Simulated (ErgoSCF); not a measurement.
**CH2OS (SMILES OC=S): a chain of runs**

We compute the vertical excitations (SVWN5/6-31G*), then the excited states (SVWN5/6-31G*), then the excited states (SVWN5/6-31G*) of CH2OS. The setting varied is the sparse threshold. 

The calculation is run with ErgoSCF 3.8.

4 further runs of the same task are left out: 4 set aside as unsound or not needed.

## 1. Starting point

CH2OS: 5 atoms, total charge 0, spin state singlet. As SMILES, `OC=S`. The shape is that of a GFN2-xTB optimisation. This is one conformer, not always the lowest.

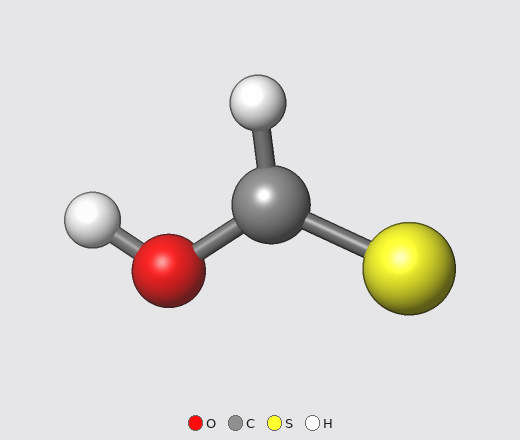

The structure, seen from a chosen angle (oxygen red, carbon grey, sulfur yellow, hydrogen white).

## 2. The vertical excitations at SVWN5/6-31G(d) (spherical functions, sparse threshold 1e-06) (run 4)

Input file mol.xyz:

```xyz
5

O     -0.960170    -0.252220     0.093160
C      0.342110     0.010200     0.078820
S      1.360770    -0.580020     1.179250
H     -1.448150     0.168350    -0.627470
H      0.705440     0.653690    -0.723760
```

Input file job.ego:

```
# CH2OS
set_nthreads(1)
molecule "mol.xyz"
scf.output_mulliken_pop = 1
tmpdir = "."
XC.sparse_mode = 0
basis = "6-31G*"
mat.sparse_threshold = 1e-06
scf.max_number_of_iterations = 70
scf.convergence_threshold = 1e-06
lr.max_iterations = 40
get_excited_state "SVWN5" 4
```

The basis set 6-31G* is read from a file made from the Basis Set Exchange's data (not shown).

Launch:

```sh
ergo job.ego
```

Standard output, cut to the lines that bear on the results:

```text
[...]
INSC SCF_general constructor, number of basis functions: 50
[...]
INSC Energy   1 =       -258.91326787369
[...]
INDE PURIFICATION CONVERGED after 28 iterations
[...]
INDE PURIFICATION CONVERGED after 36 iterations
[...]
INDE PURIFICATION CONVERGED after 36 iterations
[...]
INDE PURIFICATION CONVERGED after 36 iterations
[...]
INDE E(LUMO) - E(HOMO) <=          0.12455539040 =          3.38932485330 eV
[...]
INSC Energy  31 =       -510.40795961244  ( diff     -0.000000000006935 )
[...]
RESC CONVERGED after  31 iterations.
RESC FINAL ENERGY:       -510.40795961244
[...]
INSC SCF: dipole_moment_x [atomic units] =      -0.81466509
INSC SCF: dipole_moment_y [atomic units] =       0.68903834
INSC SCF: dipole_moment_z [atomic units] =      -1.18448618
[...]
```

Standard output:

```text
Step  1: ssize:   8 |r|=    0.0563378 shift=  0.117079
Step  2: ssize:  16 |r|=    0.0102145 shift=  0.116002
Step  3: ssize:  24 |r|=   0.00653785 shift=  0.201085
Step  4: ssize:  30 |r|=    0.0011419 shift=  0.201071
Step  5: ssize:  36 |r|=   0.00223447 shift=  0.238717
Step  6: ssize:  40 |r|=   0.00262315 shift=  0.247024
STATE 1 TRANSITION MOMENT:           0.00518493 ENERGY             3.155759 eV
STATE 2 TRANSITION MOMENT:           -0.0428295 ENERGY             5.471397 eV
STATE 3 TRANSITION MOMENT:              1.17336 ENERGY             6.495773 eV
STATE 4 TRANSITION MOMENT:             0.036714 ENERGY             6.721723 eV
STATE 1 TRANSITION MOMENT:           -0.0264211 ENERGY             3.155759 eV
STATE 2 TRANSITION MOMENT:           0.00458724 ENERGY             5.471397 eV
STATE 3 TRANSITION MOMENT:            -0.417804 ENERGY             6.495773 eV
STATE 4 TRANSITION MOMENT:            -0.176066 ENERGY             6.721723 eV
STATE 1 TRANSITION MOMENT:           -0.0189896 ENERGY             3.155759 eV
STATE 2 TRANSITION MOMENT:           -0.0178528 ENERGY             5.471397 eV
STATE 3 TRANSITION MOMENT:             0.902494 ENERGY             6.495773 eV
STATE 4 TRANSITION MOMENT:            -0.122786 ENERGY             6.721723 eV
Eigenvalue  1:     0.115972021 Tran.Mom.:    0.0329479164
Eigenvalue  2:     0.201070134 Tran.Mom.:    0.0466275856
Eigenvalue  3:     0.238715256 Tran.Mom.:      1.53812193
Eigenvalue  4:     0.247018754 Tran.Mom.:     0.217769417
```

Wall time 27 s (1 thread of Intel Xeon at 2.70GHz, shared host); peak memory 0.27 GiB.

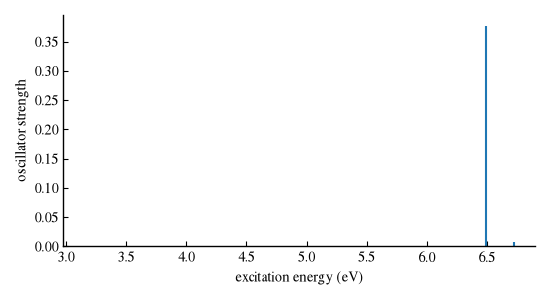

Vertical excitations as sticks.

The roots found:

| excited state | energy (eV) | strength |
| --- | --- | --- |
| 1 | 3.156 | 0.0001 |
| 2 | 5.471 | 0.0003 |
| 3 | 6.496 | 0.3765 |
| 4 | 6.722 | 0.0078 |

## 3. The vertical excitations at SVWN5/6-31G(d) (spherical functions, sparse threshold 1e-08) (run 5)

mol.xyz is that of step 2.

Edit job.ego of step 2 so:

```diff
@@ -7,3 +7,3 @@
 basis = "6-31G*"
-mat.sparse_threshold = 1e-06
+mat.sparse_threshold = 1e-08
 scf.max_number_of_iterations = 70
```

The basis set 6-31G* is read from a file made from the Basis Set Exchange's data (not shown).

Launch:

```sh
ergo job.ego
```

Standard output, cut to the lines that bear on the results:

```text
[...]
INSC SCF_general constructor, number of basis functions: 50
[...]
INSC Energy   1 =       -258.91326787369
[...]
INDE PURIFICATION CONVERGED after 28 iterations
[...]
INDE PURIFICATION CONVERGED after 36 iterations
[...]
INDE PURIFICATION CONVERGED after 36 iterations
[...]
INDE PURIFICATION CONVERGED after 36 iterations
[...]
INDE E(LUMO) - E(HOMO) <=          0.12455539040 =          3.38932485330 eV
[...]
INSC Energy  31 =       -510.40795961244  ( diff     -0.000000000006935 )
[...]
RESC CONVERGED after  31 iterations.
RESC FINAL ENERGY:       -510.40795961244
[...]
INSC SCF: dipole_moment_x [atomic units] =      -0.81466509
INSC SCF: dipole_moment_y [atomic units] =       0.68903834
INSC SCF: dipole_moment_z [atomic units] =      -1.18448618
[...]
```

On the terminal:

```text
Step  1: ssize:   8 |r|=    0.0563378 shift=  0.117079
Step  2: ssize:  16 |r|=    0.0102145 shift=  0.116002
Step  3: ssize:  24 |r|=   0.00653785 shift=  0.201085
Step  4: ssize:  30 |r|=    0.0011419 shift=  0.201071
Step  5: ssize:  36 |r|=   0.00223447 shift=  0.238717
Step  6: ssize:  40 |r|=   0.00262315 shift=  0.247024
STATE 1 TRANSITION MOMENT:           0.00518493 ENERGY             3.155759 eV
STATE 2 TRANSITION MOMENT:           -0.0428295 ENERGY             5.471397 eV
STATE 3 TRANSITION MOMENT:              1.17336 ENERGY             6.495773 eV
STATE 4 TRANSITION MOMENT:             0.036714 ENERGY             6.721723 eV
STATE 1 TRANSITION MOMENT:           -0.0264211 ENERGY             3.155759 eV
STATE 2 TRANSITION MOMENT:           0.00458724 ENERGY             5.471397 eV
STATE 3 TRANSITION MOMENT:            -0.417804 ENERGY             6.495773 eV
STATE 4 TRANSITION MOMENT:            -0.176066 ENERGY             6.721723 eV
STATE 1 TRANSITION MOMENT:           -0.0189896 ENERGY             3.155759 eV
STATE 2 TRANSITION MOMENT:           -0.0178528 ENERGY             5.471397 eV
STATE 3 TRANSITION MOMENT:             0.902494 ENERGY             6.495773 eV
STATE 4 TRANSITION MOMENT:            -0.122786 ENERGY             6.721723 eV
Eigenvalue  1:     0.115972021 Tran.Mom.:    0.0329479164
Eigenvalue  2:     0.201070134 Tran.Mom.:    0.0466275856
Eigenvalue  3:     0.238715256 Tran.Mom.:      1.53812193
Eigenvalue  4:     0.247018754 Tran.Mom.:     0.217769417
```

It took 25 s on 1 thread of Intel Xeon at 2.70GHz, shared host; peak memory 0.27 GiB.

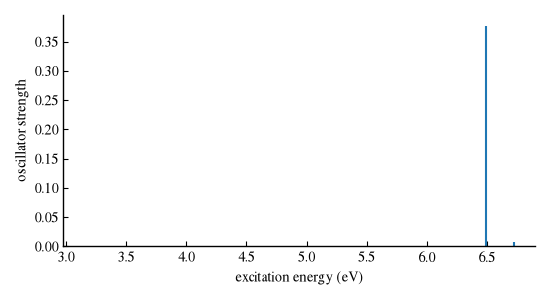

Vertical excitations as sticks.

The roots found:

```
excited state  energy (eV)  strength
            1        3.156    0.0001
            2        5.471    0.0003
            3        6.496    0.3765
            4        6.722    0.0078
```

## 4. The vertical excitations at SVWN5/6-31G(d) (spherical functions, sparse threshold 1e-10) (run 6)

mol.xyz is that of step 3.

Edit job.ego of step 3 so:

```diff
@@ -7,3 +7,3 @@
 basis = "6-31G*"
-mat.sparse_threshold = 1e-08
+mat.sparse_threshold = 1e-10
 scf.max_number_of_iterations = 70
```

The basis set 6-31G* is read from a file made from the Basis Set Exchange's data (not shown).

Launch:

```sh
ergo job.ego
```

Standard output, cut to the lines that bear on the results:

```text
[...]
INSC SCF_general constructor, number of basis functions: 50
[...]
INSC Energy   1 =       -258.91326787369
[...]
INDE PURIFICATION CONVERGED after 28 iterations
[...]
INDE PURIFICATION CONVERGED after 36 iterations
[...]
INDE PURIFICATION CONVERGED after 36 iterations
[...]
INDE PURIFICATION CONVERGED after 36 iterations
[...]
INDE E(LUMO) - E(HOMO) <=          0.12455539040 =          3.38932485330 eV
[...]
INSC Energy  31 =       -510.40795961244  ( diff     -0.000000000006935 )
[...]
RESC CONVERGED after  31 iterations.
RESC FINAL ENERGY:       -510.40795961244
[...]
INSC SCF: dipole_moment_x [atomic units] =      -0.81466509
INSC SCF: dipole_moment_y [atomic units] =       0.68903834
INSC SCF: dipole_moment_z [atomic units] =      -1.18448618
[...]
```

On the terminal:

```text
Step  1: ssize:   8 |r|=    0.0563378 shift=  0.117079
Step  2: ssize:  16 |r|=    0.0102145 shift=  0.116002
Step  3: ssize:  24 |r|=   0.00653785 shift=  0.201085
Step  4: ssize:  30 |r|=    0.0011419 shift=  0.201071
Step  5: ssize:  36 |r|=   0.00223447 shift=  0.238717
Step  6: ssize:  40 |r|=   0.00262315 shift=  0.247024
STATE 1 TRANSITION MOMENT:           0.00518493 ENERGY             3.155759 eV
STATE 2 TRANSITION MOMENT:           -0.0428295 ENERGY             5.471397 eV
STATE 3 TRANSITION MOMENT:              1.17336 ENERGY             6.495773 eV
STATE 4 TRANSITION MOMENT:             0.036714 ENERGY             6.721723 eV
STATE 1 TRANSITION MOMENT:           -0.0264211 ENERGY             3.155759 eV
STATE 2 TRANSITION MOMENT:           0.00458724 ENERGY             5.471397 eV
STATE 3 TRANSITION MOMENT:            -0.417804 ENERGY             6.495773 eV
STATE 4 TRANSITION MOMENT:            -0.176066 ENERGY             6.721723 eV
STATE 1 TRANSITION MOMENT:           -0.0189896 ENERGY             3.155759 eV
STATE 2 TRANSITION MOMENT:           -0.0178528 ENERGY             5.471397 eV
STATE 3 TRANSITION MOMENT:             0.902494 ENERGY             6.495773 eV
STATE 4 TRANSITION MOMENT:            -0.122786 ENERGY             6.721723 eV
Eigenvalue  1:     0.115972021 Tran.Mom.:    0.0329479164
Eigenvalue  2:     0.201070134 Tran.Mom.:    0.0466275856
Eigenvalue  3:     0.238715256 Tran.Mom.:      1.53812193
Eigenvalue  4:     0.247018754 Tran.Mom.:     0.217769417
```

Run time: 21 s. Hardware: 1 thread of Intel Xeon at 2.70GHz, shared host; peak memory 0.27 GiB.

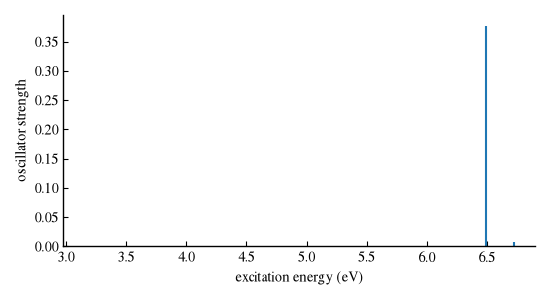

Vertical excitations as sticks.

The roots found:

```
excited state  energy (eV)  strength
            1        3.156    0.0001
            2        5.471    0.0003
            3        6.496    0.3765
            4        6.722    0.0078
```

## 5. Outcome

```
                                     quantity          value
            run 4, SVWN5/6-31G*: total energy  -510.40796 Eh
           run 4, SVWN5/6-31G*: dipole moment         4.05 D
run 4, SVWN5/6-31G*: lowest excitation energy        3.16 eV
```

**Reading.** The brightest of the 4 transitions from the ground state lies at 6.50 eV (191 nm, f = 0.377); the lowest, at 3.16 eV, has f = 0.000. Mulliken charges (run 5, SVWN5/6-31G*) run from -0.45 on O1 to +0.43 on H4.
